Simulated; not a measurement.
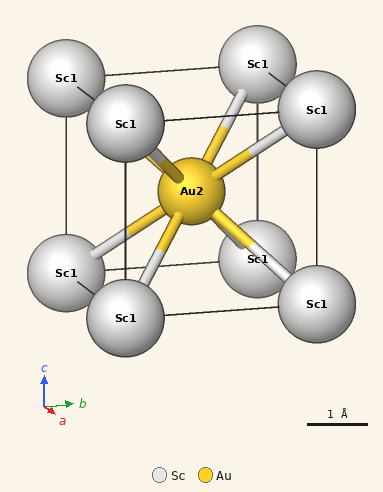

Fig. 1: The input geometry (ball-and-stick view of the cell of the calculation, seen slightly off an axis; atoms are numbered from 1 in the order of the input). An atom can appear more than once, as a periodic image.

# Single-point calculation of ScAu

- system: ScAu (Pm-3m, 2 atoms in the cell)
- method: DFT r2SCAN, spin-orbit coupling, plane waves, PAW

It belongs to a series of runs on one base structure; here: spin-orbit coupling: topological invariants. Figures and captions count atoms from 1; the log counts them from 0 in places.

### Output
```
band count auto-derived: 46 (N_el = 30.0; filled up to band 30; 38 without output.topological_invariants, output.pair_interaction, output.eigenstates.de_dk, output.active_space.bands or, under a hybrid functional, output.transmission)
Engine: dft, x86_64-unknown-linux-gnu
Pseudopotentials: kind: paw_fr
Pseudopotential: Sc, paw_fr, valence charge 11, recommended cutoff 500 eV (meta_gga), Sc.paw#standard-fr
Pseudopotential: Au, paw_fr, valence charge 19, recommended cutoff 500 eV (meta_gga), Au.paw#standard-fr
Functional definition: r2SCAN
  parameter k0 = 0.174
  parameter k1 = 0.065
  parameter a1 = 4.9479
  exchange = r2scan_x(k0 = k0, k1 = k1, a1 = a1)
  correlation = r2scan_c
non-collinear run that drives no moment, with spin-orbit: no starting moment large enough to seed its density (crystal.atoms[].spin), no starting occupations that ask for one, no magnetisation constraint and no magnetic field, so the semilocal B_xc is pinned to zero
Crystal: 2 atoms, lattice volume = 38.273 Å³
Basis set: ecut = 500 eV, 949 PW (Γ), exchange–correlation on 100×100×100 points (64 copies of the dense FFT grid, shifted against one another)
Bands: 46, of which v1, the nominal top of the filled ones, is band 30 counted from 1 (29 counted from 0)
Symmetry: 48 space group operations + 48 with time reversal
Magnetic group: BNS 221.93 (UNI 1595), of the structure as read, at distance tolerance 3.4e-5 Å
k-points: 20 of 216
Projection manifold: j_resolved (fully-relativistic pseudo-atomic orbitals)
Non-local potential: Sc, projectors of the file, l = 0: 3, l = 1: 4, l = 2: 6, l = 3: 2
Non-local potential: Au, projectors of the file, l = 0: 3, l = 1: 4, l = 2: 4, l = 3: 2
PAW form: soft (Blöchl's): semilocal exchange-correlation on the pseudo side does not see the compensation charge
PAW frozen core: Sc, regenerated for the run's functional (the file was generated under x = pbe(κ = 0.804, μ = 0.2195149727645171), c = pbe(β = 0.06672455060314922))
PAW frozen core: Au, regenerated for the run's functional (the file was generated under x = pbe(κ = 0.804, μ = 0.2195149727645171), c = pbe(β = 0.06672455060314922))
PAW one-centre angular grid: Sc, 590 points (default); XC on 303 of its mesh's 2593 points in the sphere
PAW one-centre angular grid: Au, 590 points (default); XC on 160 Gauss nodes
Initial density: superposition of atomic densities (chi_scale 0.1, normalization cell, long waves kept (reshape's long-wave potential 0.00 eV rms))
Initial wavefunctions: pseudopotential atomic-orbital guess
Functional: x = r2scan, c = r2scan; τ floored in thin density (d = 2e-4 eV/Å³)
SCF iter   1: F=—  HF=-15285.998752 eV  |F-HF|=—  |Δ(HF+E_count)|=         —  Δρ=2.81e-1  dr2=5.62e1  dr2_τ=5.26e-1  dr2_m=0.00e0 (ungated)  ethr=3.10e-3  |M|=0.00e0 ∫|m|=0.00e0 μB  |m|>n=0.0e0 m-floor=0.0e0 τ_xc=0.0e0  β_m=0.30  ⟨swp⟩=6.6  Hψ=2033  notcnv=0  defer=20
preconditioner: auto → none  [insulator: Δε(μ)=0.064 eV  Ē_g=7.290 eV  σ=0.050 eV  W_gap=0.58  n_scr=6 (ndim 8)  ℏωp=22.5 eV  f_vac=0.000  D(μ)=5.20/eV (n_scr^D=80)  ε∞_Penn≈10.5]
SCF iter   2: F=—  HF=-15284.562174 eV  |F-HF|=—  |Δ(HF+E_count)|=    1.44e0  Δρ=1.48e-1  dr2=1.41e1  dr2_τ=1.04e0  dr2_m=0.00e0 (ungated)  ethr=3.10e-3  |M|=0.00e0 ∫|m|=0.00e0 μB  |m|>n=0.0e0 m-floor=0.0e0 τ_xc=0.0e0  β_m=0.25  ⟨swp⟩=3.9  Hψ=1184  notcnv=0  defer=162
SCF iter   3: F=—  HF=-15280.932972 eV  |F-HF|=—  |Δ(HF+E_count)|=    3.63e0  Δρ=6.47e-2  dr2=2.80e0  dr2_τ=3.11e-2  dr2_m=0.00e0 (ungated)  ethr=3.10e-3  |M|=0.00e0 ∫|m|=0.00e0 μB  |m|>n=0.0e0 m-floor=0.0e0 τ_xc=0.0e0  β_m=0.62  ⟨swp⟩=2.6  Hψ=891  notcnv=0  defer=192
SCF iter   4: F=—  HF=-15280.737041 eV  |F-HF|=—  |Δ(HF+E_count)|=   1.96e-1  Δρ=6.17e-2  dr2=2.69e0  dr2_τ=2.67e-2  dr2_m=0.00e0 (ungated)  ethr=3.10e-3  |M|=0.00e0 ∫|m|=0.00e0 μB  |m|>n=0.0e0 m-floor=0.0e0 τ_xc=0.0e0  β_m=0.50  ⟨swp⟩=2.8  Hψ=855  notcnv=0  defer=194
SCF iter   5: F=—  HF=-15280.410065 eV  |F-HF|=—  |Δ(HF+E_count)|=   3.27e-1  Δρ=3.60e-2  dr2=9.57e-1  dr2_τ=2.21e-3  dr2_m=0.00e0 (ungated)  ethr=3.10e-3  |M|=0.00e0 ∫|m|=0.00e0 μB  |m|>n=0.0e0 m-floor=0.0e0 τ_xc=0.0e0  β_m=0.75  ⟨swp⟩=2.4  Hψ=617  notcnv=0  defer=180
SCF iter   6: F=—  HF=-15280.266688 eV  |F-HF|=—  |Δ(HF+E_count)|=   1.43e-1  Δρ=1.85e-2  dr2=2.62e-1  dr2_τ=1.10e-3  dr2_m=0.00e0 (ungated)  ethr=3.10e-3  |M|=0.00e0 ∫|m|=0.00e0 μB  |m|>n=0.0e0 m-floor=0.0e0 τ_xc=0.0e0  β_m=0.87  ⟨swp⟩=2.0  Hψ=458  notcnv=0  defer=180
SCF iter   7: F=—  HF=-15280.221862 eV  |F-HF|=—  |Δ(HF+E_count)|=   4.48e-2  Δρ=8.11e-3  dr2=5.15e-2  dr2_τ=2.88e-4  dr2_m=0.00e0 (ungated)  ethr=8.73e-4  |M|=0.00e0 ∫|m|=0.00e0 μB  |m|>n=0.0e0 m-floor=0.0e0 τ_xc=0.0e0  β_m=0.94  ⟨swp⟩=2.0  Hψ=596  notcnv=0  defer=180
SCF iter   8: F=—  HF=-15280.211576 eV  |F-HF|=—  |Δ(HF+E_count)|=   1.03e-2  Δρ=2.77e-3  dr2=5.94e-3  dr2_τ=4.59e-5  dr2_m=0.00e0 (ungated)  ethr=1.72e-4  |M|=0.00e0 ∫|m|=0.00e0 μB  |m|>n=0.0e0 m-floor=0.0e0 τ_xc=0.0e0  β_m=0.97  ⟨swp⟩=2.0  Hψ=490  notcnv=0  defer=180
SCF iter   9: F=—  HF=-15280.210431 eV  |F-HF|=—  |Δ(HF+E_count)|=   1.14e-3  Δρ=4.53e-4  dr2=1.64e-4  dr2_τ=8.74e-7  dr2_m=0.00e0 (ungated)  ethr=1.98e-5  |M|=0.00e0 ∫|m|=0.00e0 μB  |m|>n=0.0e0 m-floor=0.0e0 τ_xc=0.0e0  β_m=0.98  ⟨swp⟩=2.0  Hψ=553  notcnv=0  defer=180
SCF iter  10: F=—  HF=-15280.210406 eV  |F-HF|=—  |Δ(HF+E_count)|=   2.47e-5  Δρ=6.68e-5  dr2=2.95e-6  dr2_τ=5.01e-8  dr2_m=0.00e0 (ungated)  ethr=5.45e-7  |M|=0.00e0 ∫|m|=0.00e0 μB  |m|>n=0.0e0 m-floor=0.0e0 τ_xc=0.0e0  β_m=0.94  ⟨swp⟩=2.2  Hψ=495  notcnv=0  defer=180
SCF iter  11: F=—  HF=-15280.210397 eV  |F-HF|=—  |Δ(HF+E_count)|=   9.00e-6  Δρ=6.03e-6  dr2=1.93e-8  dr2_τ=3.96e-10  dr2_m=0.00e0 (ungated)  ethr=3.33e-10  |M|=0.00e0 ∫|m|=0.00e0 μB  |m|>n=0.0e0 m-floor=0.0e0 τ_xc=0.0e0  β_m=0.97  ⟨swp⟩=10.3  Hψ=2526  notcnv=0
SCF iter  12: F=-15280.210397 eV  HF=-15280.210397 eV  |F-HF|=1.00e-10  |Δ(HF+E_count)|=   1.06e-9  Δρ=6.23e-7  dr2=1.91e-10  dr2_τ=3.51e-12  dr2_m=0.00e0 (ungated)  ethr=6.43e-11  |M|=0.00e0 ∫|m|=0.00e0 μB  |m|>n=0.0e0 m-floor=0.0e0 τ_xc=0.0e0  ⟨swp⟩=1.2  Hψ=1114  notcnv=0
Converged-ψ floor refinement (derivative, response, wavefunction or occupation consumer): ⟨swp⟩=5.5  Hψ=3265  notcnv=0
SCF 1 converged in 12 iterations: F = -15280.210397 eV  dr2 = 1.91e-10
  greatest PAW one-centre occupation: 1.003 electrons in one spin orbital (limit 2), on the Au atom at site 1 (counted from 0), in its partial waves of l = 0
```

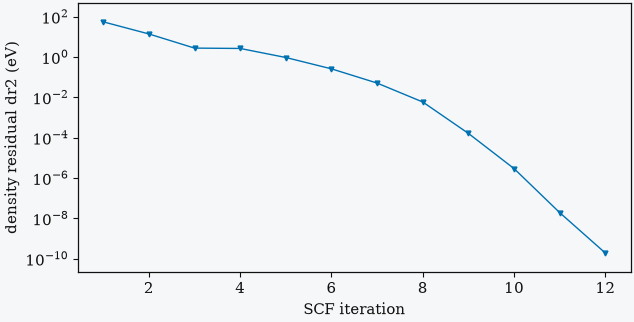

Fig. 2: Convergence of the self-consistent field: density residual dr2 against the SCF iteration. The residual falls at every step.

```
NSCF: frozen V_eff on 10 k-points
SCF converged after 12 iterations
Magnetization: |M| = 0.0000 μB,  M = (+0.0000, +0.0000, +0.0000) μB
Absolute magnetization: 0.0000 μB (∫|m|)
  site 0: m = (+0.0000, +0.0000, +0.0000) μB, |m| = 0.0000 μB  (R = 1.20 Å)
  site 1: m = (+0.0000, +0.0000, +0.0000) μB, |m| = 0.0000 μB  (R = 1.20 Å)
Free energy (F): -15280.210397 eV
Harris-Foulkes:  -15280.210397 eV  (|F-HF|=1.00e-10)
Internal energy: -15280.207517 eV  (E = F + TS)
E sigma→0 (E₀):  -15280.208957 eV
Entropy (-TS):   -0.002880 eV (-1.440 meV/atom)
Fermi energy:    15.722552 eV
--- Per-component energies (eV) ---
  E_band       = -453.422004
  E_kinetic    = 866.620782
  E_local      = -2787.963686  (includes V_loc(G=0)·N_el)
  E_nonlocal   = 138.743631
  E_hartree    = 1119.342051
  E_xc         = -321.212400
  E_vxc        = -453.675864  (∫ρ·V_xc dr)
  E_paw        = -10657.396487  (= ΣΔE_a)
  E_vpaw       = -487.097260  (= ΣTr[D̂ρ^β])
  E_aug_tail   = 0.000737  (compensation charges beyond the density's cutoff)
  E_vtau       = 31.266253  (kinetic-family band-sum trace: ∫τ·v_τ [+ j·A + Jᵃ·Aᵃ] dr)
  E_ewald      = -3637.910033
  E_core_change = -0.432111  (= ΣΔE_core)
  E_smearing   = -0.002880  (= −TS)
  E_closure    = 0.000000  (closes the sum)
  Σ components = -15280.210397   (vs F -15280.210397, Δ=0.00e0)
--- Forces (eV/Å), atoms counted from 1 ---
  atom   1  Sc     0.00000000     0.00000000     0.00000000
  atom   2  Au     0.00000000    -0.00000000     0.00000000
  max |Σ_I F_I| component: 3.68e-29 eV/Å
--- Stress (GPa, compression-positive) ---
        1.068452       0.000000       0.000000
        0.000000       1.068452       0.000000
        0.000000       0.000000       1.068452
  P = ⅓ Tr σ = 1.0685 GPa (10.685 kbar)
--- Band table (eV; the first three rows and the last of 20) ---
  k-point 0: bands = ["-92.4767", "-92.4767", "-55.4588", "-55.4588", "-39.0980", "-39.0980", "-39.0980", "-39.0980", "-36.4932", "-36.4932", "-14.3877", "-14.3877", "-13.8785", "-13.8785", "-13.8785", "-13.8785", "7.1706", "7.1706", "9.2077", "9.2077", "9.2077", "9.2077", "11.0783", "11.0783", "11.0783", "11.0783", "11.7669", "11.7669", "16.8519", "16.8519", "16.8519", "16.8519", "18.7984", "18.7984", "18.7984", "18.7984", "18.8940", "18.8940", "21.1770", "21.1770", "22.6763", "22.6763", "22.6763", "22.6763", "28.8435", "28.8435"]
  k-point 1: bands = ["-92.4766", "-92.4766", "-55.4594", "-55.4594", "-39.1031", "-39.1031", "-39.0975", "-39.0975", "-36.4888", "-36.4888", "-14.4005", "-14.4005", "-13.9065", "-13.9065", "-13.8763", "-13.8763", "7.6277", "7.6277", "9.2921", "9.2921", "9.4044", "9.4044", "11.0449", "11.0449", "11.1012", "11.1012", "11.7268", "11.7268", "16.6278", "16.6278", "16.7272", "16.7272", "18.0028", "18.0028", "18.1735", "18.1735", "18.7192", "18.7192", "20.4524", "20.4524", "23.1221", "23.1221", "23.9648", "23.9648", "29.2838", "29.2838"]
  k-point 2: bands = ["-92.4764", "-92.4764", "-55.4604", "-55.4604", "-39.1133", "-39.1133", "-39.0963", "-39.0963", "-36.4798", "-36.4798", "-14.4316", "-14.4316", "-13.9558", "-13.9558", "-13.8716", "-13.8716", "8.6496", "8.6496", "9.4636", "9.4636", "9.9686", "9.9686", "11.1209", "11.1209", "11.1540", "11.1540", "11.7044", "11.7044", "15.1786", "15.1786", "16.1585", "16.1585", "17.1104", "17.1104", "17.2918", "17.2918", "18.4911", "18.4911", "19.4345", "19.4345", "25.5802", "25.5802", "26.5877", "26.5877", "28.7780", "28.7780"]
  k-point 19: bands = ["-92.4757", "-92.4757", "-55.4650", "-55.4650", "-39.1204", "-39.1204", "-39.1204", "-39.1204", "-36.4533", "-36.4533", "-14.5090", "-14.5090", "-14.0098", "-14.0098", "-14.0098", "-14.0098", "9.5108", "9.5108", "9.5108", "9.5108", "10.4989", "10.4989", "12.2550", "12.2550", "12.2550", "12.2550", "13.6440", "13.6440", "14.3933", "14.3933", "14.3933", "14.3933", "17.1897", "17.1897", "19.2853", "19.2853", "19.2853", "19.2853", "23.2193", "23.2193", "23.4479", "23.4479", "23.4479", "23.4479", "23.7474", "23.7474"]
--- Löwdin populations: 2 sites ---
  site symbol       q [e]
     0     Sc     10.8138
     1     Au     18.7947
  spilling = 0.013050 (of n_electrons = 30.000000)
--- Topological invariants of the lowest 30 bands, as many as the electrons (of this functional, at the state reached) ---
  no Z2 indices: the filled and the empty bands touch
  bands 30 and 31 are not found separated in these cells of the mesh, within one of each symmetry-equivalent set of those that the search began with, neighbours on one line: 3
    smallest gap kept 0 eV, known to 1.0e-4 eV, at k = (0.5000, 0.5000, 0.5000) in reciprocal vectors, cells: 1
    smallest gap kept 0 eV, known to 1.0e-4 eV, at k = (0.0000, 0.0000, 0.0000) in reciprocal vectors, cells: 2
  smallest direct gap kept (no minimum is searched for): 0 eV, known to 1.0e-4 eV, at k = (-0.5000, -0.5000, -0.5000) in reciprocal vectors
  plane       ν
  k1 = 0      –   in a cell that reaches it, or an image of one, bands 30 and 31 touch: smallest gap kept 0 eV, known to 1.0e-4 eV, at k = (0.0000, 0.0000, 0.0000) in reciprocal vectors
  k1 = 1/2    –   in a cell that reaches it, or an image of one, bands 30 and 31 touch: smallest gap kept 0 eV, known to 1.0e-4 eV, at k = (0.5000, 0.5000, 0.5000) in reciprocal vectors
  k2 = 0      –   in a cell that reaches it, or an image of one, bands 30 and 31 touch: smallest gap kept 0 eV, known to 1.0e-4 eV, at k = (0.0000, 0.0000, 0.0000) in reciprocal vectors
  k2 = 1/2    –   in a cell that reaches it, or an image of one, bands 30 and 31 touch: smallest gap kept 0 eV, known to 1.0e-4 eV, at k = (0.5000, 0.5000, 0.5000) in reciprocal vectors
  k3 = 0      –   in a cell that reaches it, or an image of one, bands 30 and 31 touch: smallest gap kept 0 eV, known to 1.0e-4 eV, at k = (0.0000, 0.0000, 0.0000) in reciprocal vectors
  k3 = 1/2    –   in a cell that reaches it, or an image of one, bands 30 and 31 touch: smallest gap kept 0 eV, known to 1.0e-4 eV, at k = (0.5000, 0.5000, 0.5000) in reciprocal vectors
```

### File populations.tsv
```
# site	symbol	l	j	q
# orbitals = lowdin
# n_electrons = 30.000000
# spilling = 0.013050
0	Sc	0_3S	0.5	1.977241
0	Sc	0_4S	0.5	0.923825
0	Sc	1_3P	0.5	1.998739
0	Sc	1_3P	1.5	3.997127
0	Sc	2_3D	1.5	0.682003
0	Sc	2_3D	2.5	1.234828
1	Au	0_5S	0.5	1.982203
1	Au	0_6S	0.5	1.240676
1	Au	1_5P	0.5	1.997974
1	Au	1_5P	1.5	3.992173
1	Au	2_5D	1.5	3.883013
1	Au	2_5D	2.5	5.698710
```

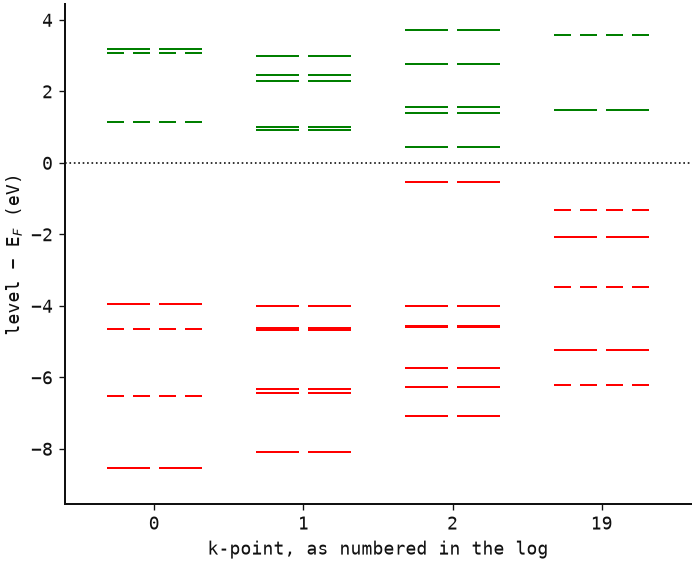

Fig. 3: Kohn–Sham levels near the Fermi level (dotted) at the few k-points that the log prints; levels within 0.02 eV of each other stand side by side. The system is metallic on the full mesh.

This output came from the following input.

### The input
```yaml
crystal:
  lattice:
    - [3.3700013795, 0.0, 0.0]
    - [0.0, 3.3700013795, 0.0]
    - [0.0, 0.0, 3.3700013795]
  atoms:
    - { symbol: Sc, position: [0.0, 0.0, 0.0] }
    - { symbol: Au, position: [0.5, 0.5, 0.5] }
basis:
  ecutwfc: 500
  ecutrho_ratio: 4
kpoints:
  mp_grid: { grid: [6, 6, 6] }
hamiltonian:
  xc: r2scan
scf:
  occupations: { method: gaussian, width: 0.05 }
output:
  forces: true
  stress: true
  eigenvalues: true
  populations: true
  topological_invariants: true
magnetization:
  noncollinear: true
  spin_orbit: true
```

Run as:
```bash
dft run input.yaml --threads 4 --pin off --max-ram 9216MiB --backend cpu --events-out ev --progress --plain --runs-dir out
```

### Summary

```csv
quantity,value
outcome,converged
space group (tolerance 0.01 Å),Pm-3m (221)
electrons treated,30
free energy,−15280.2104 eV
Fermi energy,15.723 eV
gap on the k-point mesh,none (metallic)
net moment of the cell,0.00 μB
integrated absolute moment,0.00 μB
pressure,1.07 GPa
largest force (length of the vector),under 0.001 eV/Å
hardware,"4 threads of Intel Xeon @ 2.50GHz (Skylake/Cascade Lake), 12 GiB of memory available, shared host"
wall time,44 s (CPU time 2.6 min)
peak memory,0.87 GiB
```
